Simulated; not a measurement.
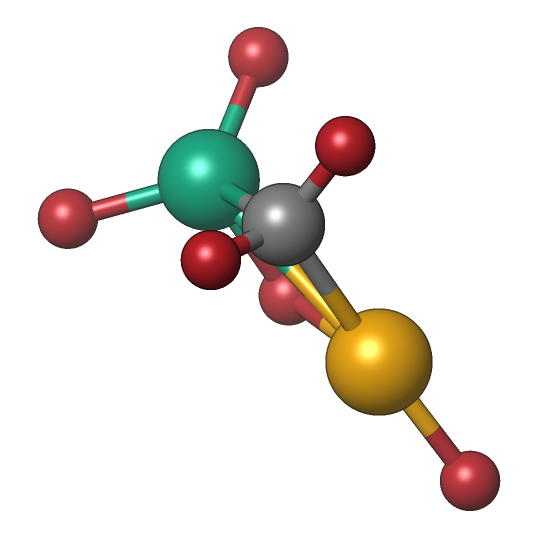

(Drawn from a calculation with the program.)

The picture shows a molecular structure as a ball-and-stick model. Every bond is drawn as one stick, whatever its order. Colours: aluminium orange, carbon grey, silicon teal, hydrogen red.

The species has charge +1 and is a spin singlet.

Identify the structure.

Formula CH6AlSi(+). The point group is Cs.

The PBE0-D4/def2-TZVP run behind this (9 atoms in its input) took 29 s of wall time on 2 threads of Arm Neoverse V1. The host was shared, so the time is rough. The program was a development build.
